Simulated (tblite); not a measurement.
Run report: C$_{7}$H$_{13}$Ga, geometry relaxation (part 4 of 4)

The same run, continued: C$_{7}$H$_{13}$Ga, SMILES CCC[C]([GaH2])=C1CC1; GFN2-xTB geometry optimisation, gas phase (tblite 0.8.0). It belongs to a series of runs on one base structure; here: H on C replaced by nPr.

Geometry of the input (Å):
```
C  -2.3386  -0.5899  0.5451
C  -2.1140  0.2144  -0.7027
C  -0.7117  0.0316  -1.2906
C  0.3669  0.4298  -0.4061
Ga 0.4137  2.4487  0.2996
C  1.3334  -0.3867  0.0258
C  2.5753  -0.4035  0.8937
C  2.1121  -1.6319  0.1714
H  -3.4462  -0.5208  0.7553
H  -1.8263  -0.2213  1.4519
H  -2.1658  -1.6780  0.3676
H  -2.3372  1.2692  -0.4931
H  -2.8388  -0.1049  -1.4729
H  -0.6584  -0.9840  -1.7188
H  -0.7222  0.7276  -2.1793
H  0.7202  2.8695  1.8585
H  1.4545  3.1967  -0.7548
H  3.3770  0.2138  0.4730
H  2.4153  -0.4626  1.9981
H  2.8094  -1.9901  -0.6023
H  1.5726  -2.4107  0.7801
```

## Trajectory as extended XYZ, continued
```
21
Properties=species:S:1:pos:R:3:forces:R:3 step=117 energy=-618.31967
C    -2.2755   -0.4670    0.5038    0.0000  -0.0040  -0.0020
C    -1.9885    0.2846   -0.7897   -0.0090   0.0040   0.0110
C    -0.5883   -0.0127   -1.3303   -0.0120  -0.0060   0.0110
C     0.4668    0.4520   -0.3536   -0.0060   0.0130   0.0050
Ga    0.4141    2.3637    0.2785   -0.0010  -0.0040   0.0080
C     1.3830   -0.3607    0.1302    0.0040   0.0080   0.0000
C     2.5554   -0.5509    0.9944    0.0020  -0.0090  -0.0010
C     1.9875   -1.6975    0.1755    0.0040   0.0000   0.0130
H    -3.2757   -0.2412    0.8685    0.0100   0.0060  -0.0140
H    -1.5544   -0.1787    1.2723   -0.0070  -0.0110  -0.0030
H    -2.2013   -1.5414    0.3477    0.0170   0.0070  -0.0040
H    -2.0648    1.3672   -0.6001    0.0030   0.0040  -0.0060
H    -2.7322    0.0160   -1.5432   -0.0080   0.0220   0.0070
H    -0.4801   -1.0824   -1.5274   -0.0010  -0.0100  -0.0190
H    -0.4566    0.5298   -2.2743   -0.0080  -0.0190  -0.0010
H     1.3392    2.8621    1.4637    0.0030  -0.0100  -0.0020
H    -0.4632    3.5062   -0.3915   -0.0020   0.0000  -0.0020
H     3.5031   -0.1240    0.6937   -0.0080  -0.0060  -0.0020
H     2.4140   -0.5776    2.0667    0.0050   0.0120  -0.0080
H     2.5438   -2.0442   -0.6851    0.0070   0.0040   0.0180
H     1.4646   -2.4861    0.6997    0.0030  -0.0010  -0.0110
21
Properties=species:S:1:pos:R:3:forces:R:3 step=121 energy=-618.32026
C    -2.2741   -0.4708    0.4995   -0.0070   0.0010   0.0010
C    -1.9900    0.2858   -0.7907    0.0020   0.0010  -0.0070
C    -0.5917   -0.0170   -1.3321   -0.0030   0.0010  -0.0050
C     0.4636    0.4534   -0.3573   -0.0050  -0.0120  -0.0100
Ga    0.4167    2.3606    0.2853   -0.0040   0.0080  -0.0170
C     1.3809   -0.3564    0.1296    0.0030  -0.0050  -0.0180
C     2.5550   -0.5429    0.9922   -0.0090   0.0110   0.0040
C     1.9851   -1.6931    0.1810    0.0030  -0.0010   0.0010
H    -3.2704   -0.2387    0.8680   -0.0150  -0.0030   0.0140
H    -1.5470   -0.1933    1.2657   -0.0040   0.0050   0.0060
H    -2.2069   -1.5443    0.3372    0.0070  -0.0080  -0.0090
H    -2.0647    1.3681   -0.5976    0.0230   0.0000  -0.0030
H    -2.7369    0.0234   -1.5430   -0.0080   0.0090   0.0010
H    -0.4862   -1.0886   -1.5253    0.0030   0.0140   0.0070
H    -0.4592    0.5169   -2.2808   -0.0060  -0.0020   0.0080
H     1.3520    2.8444    1.4679   -0.0020  -0.0080   0.0000
H    -0.4534    3.5114   -0.3819    0.0000  -0.0020   0.0100
H     3.5013   -0.1174    0.6863    0.0020  -0.0050  -0.0030
H     2.4154   -0.5614    2.0643    0.0080   0.0050   0.0140
H     2.5408   -2.0453   -0.6772    0.0130   0.0020   0.0040
H     1.4608   -2.4781    0.7083    0.0000  -0.0100   0.0030
21
Properties=species:S:1:pos:R:3:forces:R:3 step=124 energy=-618.32061
C    -2.2766   -0.4723    0.4970   -0.0040   0.0000   0.0040
C    -1.9926    0.2868   -0.7919   -0.0040  -0.0010   0.0070
C    -0.5950   -0.0180   -1.3317    0.0080  -0.0040  -0.0080
C     0.4598    0.4516   -0.3572    0.0190  -0.0110  -0.0040
Ga    0.4200    2.3582    0.2850    0.0020   0.0050  -0.0030
C     1.3812   -0.3558    0.1263   -0.0030  -0.0070   0.0070
C     2.5534   -0.5381    0.9929    0.0040   0.0130   0.0020
C     1.9868   -1.6916    0.1844   -0.0060   0.0000  -0.0080
H    -3.2723   -0.2391    0.8678   -0.0050  -0.0190   0.0050
H    -1.5484   -0.1983    1.2639   -0.0100   0.0040  -0.0060
H    -2.2086   -1.5454    0.3291   -0.0090   0.0060   0.0070
H    -2.0649    1.3687   -0.5983    0.0190   0.0090   0.0030
H    -2.7400    0.0264   -1.5442   -0.0090   0.0070  -0.0030
H    -0.4891   -1.0889   -1.5242   -0.0030  -0.0170   0.0050
H    -0.4599    0.5139   -2.2800   -0.0060   0.0180  -0.0210
H     1.3744    2.8358    1.4546   -0.0030  -0.0040  -0.0010
H    -0.4608    3.5096   -0.3638   -0.0030   0.0060   0.0060
H     3.5001   -0.1152    0.6845    0.0070   0.0000  -0.0020
H     2.4165   -0.5505    2.0657   -0.0090   0.0000   0.0010
H     2.5472   -2.0444   -0.6706    0.0080  -0.0040   0.0050
H     1.4599   -2.4762    0.7102    0.0090  -0.0020   0.0040
21
Properties=species:S:1:pos:R:3:forces:R:3 step=128 energy=-618.32105
C    -2.2796   -0.4748    0.4939   -0.0010   0.0030  -0.0060
C    -1.9954    0.2883   -0.7929    0.0130   0.0060  -0.0020
C    -0.5983   -0.0220   -1.3343   -0.0050   0.0000  -0.0020
C     0.4578    0.4498   -0.3614   -0.0040   0.0120  -0.0190
Ga    0.4241    2.3571    0.2841    0.0030  -0.0160  -0.0050
C     1.3794   -0.3553    0.1251    0.0020   0.0030  -0.0010
C     2.5519   -0.5304    0.9931    0.0040  -0.0200  -0.0070
C     1.9873   -1.6892    0.1884    0.0140  -0.0030   0.0110
H    -3.2741   -0.2454    0.8701   -0.0030  -0.0030  -0.0090
H    -1.5488   -0.2038    1.2589   -0.0050   0.0030   0.0080
H    -2.2118   -1.5469    0.3210   -0.0070  -0.0010   0.0070
H    -2.0565    1.3709   -0.5961   -0.0040  -0.0060   0.0080
H    -2.7468    0.0361   -1.5450    0.0150   0.0100   0.0110
H    -0.4947   -1.0949   -1.5197   -0.0030   0.0070  -0.0110
H    -0.4636    0.5075   -2.2852   -0.0070  -0.0120   0.0090
H     1.3891    2.8215    1.4504   -0.0040   0.0000  -0.0010
H    -0.4580    3.5158   -0.3498   -0.0030   0.0050   0.0050
H     3.4996   -0.1119    0.6809   -0.0060   0.0110   0.0070
H     2.4154   -0.5376    2.0663   -0.0070  -0.0020  -0.0130
H     2.5514   -2.0434   -0.6637    0.0020  -0.0020   0.0020
H     1.4626   -2.4745    0.7155    0.0070   0.0060   0.0080
21
Properties=species:S:1:pos:R:3:forces:R:3 step=132 energy=-618.32145
C    -2.2820   -0.4764    0.4915    0.0010  -0.0050   0.0090
C    -1.9948    0.2902   -0.7924   -0.0010  -0.0040   0.0070
C    -0.6011   -0.0237   -1.3393    0.0080  -0.0010   0.0010
C     0.4595    0.4482   -0.3720    0.0110  -0.0220   0.0080
Ga    0.4284    2.3497    0.2845    0.0060   0.0120   0.0060
C     1.3800   -0.3558    0.1196    0.0070  -0.0080  -0.0150
C     2.5524   -0.5236    0.9901   -0.0040   0.0250   0.0020
C     1.9905   -1.6884    0.1952   -0.0070  -0.0010  -0.0120
H    -3.2752   -0.2460    0.8702   -0.0060   0.0190  -0.0120
H    -1.5496   -0.2124    1.2576   -0.0040   0.0020   0.0050
H    -2.2222   -1.5484    0.3156    0.0110  -0.0060  -0.0030
H    -2.0503    1.3722   -0.5928   -0.0050   0.0030   0.0170
H    -2.7488    0.0449   -1.5430   -0.0010   0.0020  -0.0080
H    -0.4988   -1.0961   -1.5267   -0.0080  -0.0010  -0.0020
H    -0.4711    0.5058   -2.2901    0.0000  -0.0010  -0.0120
H     1.3988    2.8058    1.4508   -0.0090  -0.0050  -0.0100
H    -0.4597    3.5127   -0.3334   -0.0020   0.0080   0.0050
H     3.4986   -0.1047    0.6750    0.0060   0.0080   0.0050
H     2.4146   -0.5199    2.0627   -0.0070  -0.0060   0.0070
H     2.5584   -2.0491   -0.6513   -0.0050  -0.0080  -0.0070
H     1.4635   -2.4682    0.7276    0.0090  -0.0080   0.0100
21
Properties=species:S:1:pos:R:3:forces:R:3 step=135 energy=-618.32189
C    -2.2873   -0.4788    0.4893   -0.0010  -0.0040   0.0040
C    -1.9960    0.2929   -0.7908   -0.0210   0.0010   0.0080
C    -0.6053   -0.0273   -1.3411   -0.0090   0.0050   0.0000
C     0.4583    0.4421   -0.3773   -0.0010   0.0210   0.0120
Ga    0.4347    2.3440    0.2828   -0.0010   0.0080  -0.0040
C     1.3805   -0.3587    0.1147    0.0000  -0.0040  -0.0010
C     2.5506   -0.5157    0.9898    0.0010  -0.0020   0.0020
C     1.9966   -1.6874    0.1977    0.0120  -0.0040   0.0050
H    -3.2845   -0.2540    0.8624    0.0120   0.0140  -0.0140
H    -1.5602   -0.2116    1.2596   -0.0100  -0.0120   0.0040
H    -2.2208   -1.5502    0.3100    0.0080   0.0070   0.0070
H    -2.0471    1.3739   -0.5840    0.0090   0.0030   0.0100
H    -2.7520    0.0578   -1.5426   -0.0060  -0.0100  -0.0110
H    -0.5088   -1.0999   -1.5278   -0.0030  -0.0170   0.0000
H    -0.4768    0.4996   -2.2931    0.0060   0.0080  -0.0200
H     1.4226    2.7954    1.4346    0.0000  -0.0050   0.0010
H    -0.4598    3.5147   -0.3133   -0.0020  -0.0020   0.0020
H     3.4959   -0.0915    0.6780    0.0010  -0.0030   0.0040
H     2.4083   -0.5128    2.0619   -0.0050   0.0070   0.0050
H     2.5692   -2.0484   -0.6455   -0.0090  -0.0140  -0.0070
H     1.4729   -2.4672    0.7343    0.0170   0.0010  -0.0060
21
Properties=species:S:1:pos:R:3:forces:R:3 step=139 energy=-618.32211
C    -2.2895   -0.4796    0.4881    0.0020   0.0030  -0.0020
C    -1.9973    0.2939   -0.7905    0.0060  -0.0010  -0.0060
C    -0.6070   -0.0275   -1.3428    0.0020   0.0000   0.0000
C     0.4581    0.4415   -0.3794   -0.0040  -0.0070   0.0000
Ga    0.4379    2.3430    0.2819   -0.0020   0.0010  -0.0030
C     1.3798   -0.3603    0.1131    0.0000   0.0020   0.0020
C     2.5496   -0.5128    0.9901    0.0020   0.0010  -0.0020
C     2.0001   -1.6873    0.1995   -0.0020   0.0030  -0.0050
H    -3.2872   -0.2534    0.8576   -0.0020   0.0020  -0.0010
H    -1.5653   -0.2136    1.2611    0.0000   0.0000   0.0040
H    -2.2209   -1.5507    0.3091   -0.0040  -0.0010   0.0000
H    -2.0457    1.3743   -0.5795    0.0040  -0.0030  -0.0030
H    -2.7530    0.0609   -1.5437   -0.0050  -0.0010   0.0040
H    -0.5118   -1.1013   -1.5284   -0.0040   0.0080   0.0020
H    -0.4787    0.4985   -2.2963    0.0020  -0.0030   0.0060
H     1.4357    2.7904    1.4264    0.0000  -0.0020   0.0020
H    -0.4648    3.5135   -0.3018    0.0000  -0.0010   0.0010
H     3.4944   -0.0872    0.6792    0.0030   0.0020   0.0030
H     2.4048   -0.5074    2.0621   -0.0010   0.0020  -0.0020
H     2.5718   -2.0497   -0.6438   -0.0010  -0.0020  -0.0010
H     1.4801   -2.4682    0.7376    0.0020   0.0000  -0.0010
```

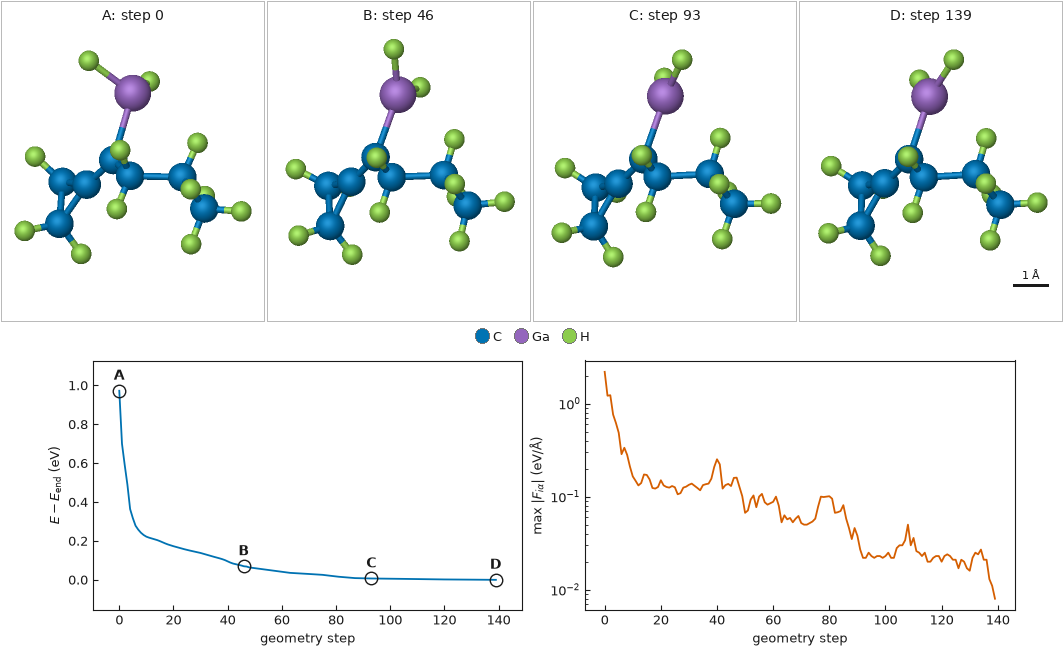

**Figure 1.** Frames of the relaxation (ball-and-stick view, seen at a tilt) above the curves, on which the letters mark them (steps are counted from 0).

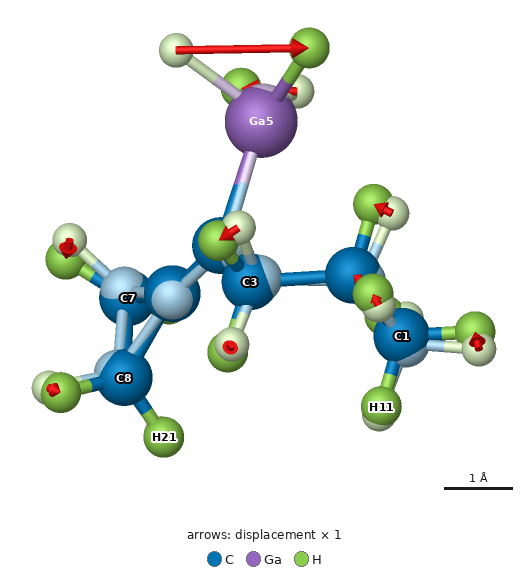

**Figure 2.** Start (faint) and end (solid) with the displacements as red arrows, at true length (ball-and-stick view, seen at a tilt). The two geometries are laid on each other by the best rigid fit. H17 moves most after the best rigid fit: 2.02 Å. Largest moves by element: H 2.02 Å, C 0.16 Å, Ga 0.11 Å. Among the contacts that change: C4–Ga5 2.139 → 2.013 Å, Ga5–H17 1.660 → 1.589 Å, Ga5–H16 1.644 → 1.583 Å, C3–C4 1.451 → 1.511 Å. Among the angles that change: C4–Ga5–H17 103.3° → 125.5°, C4–C6–C8 158.2° → 150.3°, H18–C7–H19 120.9° → 113.6°. The energy falls by 0.973 eV in 139 geometry steps. Largest force component: 2.2 eV/Å at the start, 0.008 eV/Å at the end. (Atoms are counted from 1 in the order of the input.)

## Key numbers

- outcome: converged
- total energy: −618.3221 eV
- wall time: 1.2 s
- peak memory: 0.18 GiB

Hardware used: one thread of Arm Neoverse V1. The host was shared with other jobs.
